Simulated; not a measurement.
**CHBr2Cl (chlorodibromomethane): wB97M-V/def2-SVP**

Aim: the electronic atomisation energy of CHBr2Cl (chlorodibromomethane) at wB97M-V/def2-SVP, from 5 runs. 

The results are computed with an electronic-structure code.

66 further runs of the same task are left out: 1 that didn't finish, 65 set aside as unsound or not needed.

## Step 1: The structure to begin with

CHBr2Cl: 5 atoms, total charge 0, spin state singlet. SMILES: `ClC(Br)Br`. The coordinates come from a PBE0-D4/def2-TZVP relaxation.

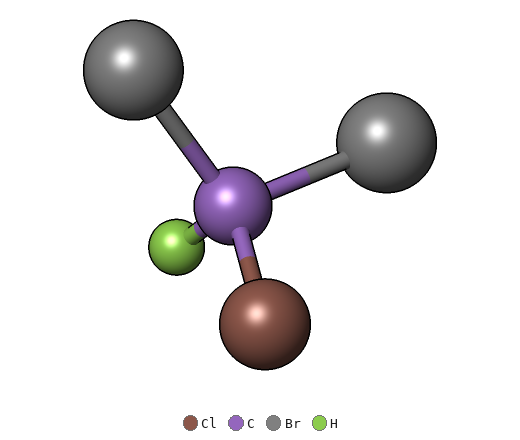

The structure, seen from a chosen angle (chlorine brown, carbon purple, bromine grey, hydrogen green).

## Step 2: The energy at wB97M-V/def2-SVP

Contents of run.yaml:

```yaml
crystal:
  periodic: [false, false, false]
  atoms:
    - {symbol: Cl, position_ang: [-0.663610, 0.371130, 1.583100]}
    - {symbol: C, position_ang: [0.056390, 0.109080, 0.011040]}
    - {symbol: Br, position_ang: [1.210090, -1.435560, 0.006830]}
    - {symbol: Br, position_ang: [-1.281360, -0.007620, -1.372350]}
    - {symbol: H, position_ang: [0.678490, 0.962980, -0.228630]}
basis:
  gaussian:
    orbitals: def2-SVP
hamiltonian:
  xc: {name: wB97M-V}
output: {orbitals: {seedname: orbitals}}
accuracy: high
```

On the command line:

```bash
dft run run.yaml --threads 1 --pin off --max-ram 3480MiB --events-out events.jsonl --progress --plain --runs-dir runs
```

Standard output:

```text
Warning: RAYON_NUM_THREADS=1 ignored (pool sized by the plan → 1); use --threads N
Functional definition: wB97M-V
  name "wB97M-V"
  parameter omega = 0.3/bohr
  parameter cx = 0.15
  parameter cx01 = 1.007
  parameter cx10 = 0.259
  parameter css00 = 0.443
  parameter css04 = -1.437
  parameter css10 = -4.535
  parameter css20 = -3.390
  parameter css43 = 4.278
  parameter cos00 = 1.000
  parameter cos10 = 1.358
  parameter cos20 = 2.924
  parameter cos21 = -8.812
  parameter cos60 = -1.390
  parameter cos61 = 9.142
  parameter b = 6.0
  parameter c = 0.01
  gx(w, u) = 1 - cx + cx01*u + cx10*w
  gss(w, u) = css00 + css04*u^4 + css10*w + css20*w^2 + css43*w^4*u^3
  gos(w, u) = cos00 + cos10*w + (cos20 + cos21*u)*w^2 + (cos60 + cos61*u)*w^6
  exchange = spin_sum(e_x_unif_sr(omega)*gx(b97_w, b97_u_x)) + cx*exact_x_sr(omega) + exact_x_lr(omega)
  correlation = spin_sum(e_c_pw_mod_same_spin*gss(b97_w, b97_u_same))
      + integral(e_c_pw_mod_opposite_spin*gos(b97_w_opposite, b97_u_opposite)) + vv10(b, c)
1958 factors; integrals over basis functions are off by at most 6.7e-9 eV
316 factors; integrals over basis functions are off by at most 2.0e-9 eV
mean field evaluation 1: about -153636.6506 eV, gradient 1.9e1 eV
mean field evaluation 2: about -153636.4648 eV, gradient 2.3e1 eV
mean field evaluation 4: about -153637.6222 eV, gradient 7.2e-1 eV
mean field evaluation 8: about -153637.7114 eV, gradient 9.1e-3 eV
mean field evaluation 16: about -153637.7114 eV, gradient 1.8e-5 eV
mean field -153637.71141032 eV, -5646.0817549481 hartree, gradient 4.5e-8 eV, S^2 0.000000; 0 other end points of the search recorded, 0 dependent functions left out
reference -153637.71141332 eV, -5646.0817550584 hartree; 47, 47 occupied and 54, 54 virtual orbitals, 1958 factors
Total energy: -153637.71141332 eV, -5646.0817550584 hartree
```

Run time: 1.7 min. Hardware: 1 thread of Arm Neoverse V2, shared host; peak memory 0.7 GiB.

## Step 3: The Br atom, same level

Contents of molecule.yaml:

```yaml
basis:
  gaussian:
    orbitals: def2-SVP
crystal:
  periodic: [false, false, false]
  atoms:
    - {symbol: Br, position_ang: [0.000000, 0.000000, 0.000000]}
magnetization:
  spin_polarized: true
  initial_magnetization: 1
hamiltonian:
  xc: {name: wB97M-V}
accuracy: high
```

Run the same way, it converges to -2573.65628 Eh (log not shown).

## Step 4: The C atom at the same level

Contents of input.yaml:

```yaml
basis:
  gaussian: {orbitals: def2-SVP}
crystal:
  periodic: [false, false, false]
  atoms:
    - {symbol: C, position_ang: [0.000000, 0.000000, 0.000000]}
magnetization: {spin_polarized: true, initial_magnetization: 2}
hamiltonian: {xc: {name: wB97M-V}}
accuracy: high
```

On the command line:

```bash
dft run input.yaml --threads 1 --pin off --max-ram 3480MiB --events-out events.jsonl --progress --plain --runs-dir runs
```

Standard output:

```text
Warning: RAYON_NUM_THREADS=1 ignored (pool sized by the plan → 1); use --threads N
[... 19 set-up lines as earlier in the session ...]
  gx(w, u) = 1 - cx + cx01*u + cx10*w
  gss(w, u) = css00 + css04*u^4 + css10*w + css20*w^2 + css43*w^4*u^3
  gos(w, u) = cos00 + cos10*w + (cos20 + cos21*u)*w^2 + (cos60 + cos61*u)*w^6
[... 2 set-up lines as earlier in the session ...]
      + integral(e_c_pw_mod_opposite_spin*gos(b97_w_opposite, b97_u_opposite)) + vv10(b, c)
95 factors; integrals over basis functions are off by at most 1.9e-9 eV
55 factors; integrals over basis functions are off by at most 1.8e-9 eV
mean field evaluation 1: about -1028.5331 eV, gradient 2.4e0 eV
mean field evaluation 2: about -1028.5721 eV, gradient 5.0e-1 eV
mean field evaluation 4: about -1028.5761 eV, gradient 8.8e-2 eV
mean field evaluation 8: about -1028.5762 eV, gradient 1.3e-4 eV
mean field -1028.57619483 eV, -37.7994779659 hartree, gradient 9.4e-8 eV, S^2 2.001813; 0 other end points of the search recorded, 0 dependent functions left out
reference -1028.57619676 eV, -37.7994780371 hartree; 4, 2 occupied and 10, 12 virtual orbitals, 95 factors
Total energy: -1028.57619676 eV, -37.7994780371 hartree
```

Wall time 1.7 s (1 thread of Arm Neoverse V2, shared host); peak memory 0.15 GiB.

## Step 5: The Cl atom, same level

Contents of job.yaml:

```yaml
crystal:
  periodic: [false, false, false]
  atoms:
    - {symbol: Cl, position_ang: [0.000000, 0.000000, 0.000000]}
basis:
  gaussian: {orbitals: def2-SVP}
magnetization: {spin_polarized: true, initial_magnetization: 1}
hamiltonian: {xc: {name: wB97M-V}}
accuracy: high
```

Run the same way, it converges to -459.96766 Eh (log not shown).

## Step 6: The H atom at the same level

Contents of input.yaml:

```yaml
crystal:
  periodic: [false, false, false]
  atoms:
    - symbol: H
      position_ang: [0.000000, 0.000000, 0.000000]
basis:
  gaussian: {orbitals: def2-SVP}
hamiltonian: {xc: {name: wB97M-V}}
magnetization: {spin_polarized: true, initial_magnetization: 1}
total_charge: 0
accuracy: high
```

Run the same way, it converges to -0.49171 Eh (log not shown).

## Step 7: What came out

At wB97M-V/def2-SVP:

```
                     quantity           value
       molecule: total energy  -5646.08176 Eh
        molecule: HOMO energy       -10.31 eV
        molecule: LUMO energy         0.97 eV
      molecule: HOMO–LUMO gap        11.27 eV
        Br atom: total energy  -2573.65628 Eh
                Br atom: ⟨S²⟩           0.751
         C atom: total energy    -37.79948 Eh
                 C atom: ⟨S²⟩           2.002
        Cl atom: total energy   -459.96766 Eh
                Cl atom: ⟨S²⟩           0.751
         H atom: total energy     -0.49171 Eh
                 H atom: ⟨S²⟩           0.750
electronic atomisation energy       13.887 eV
```

Taking the molecule apart into free atoms costs 13.89 eV (320 kcal/mol), before zero-point energy and without spin-orbit coupling.
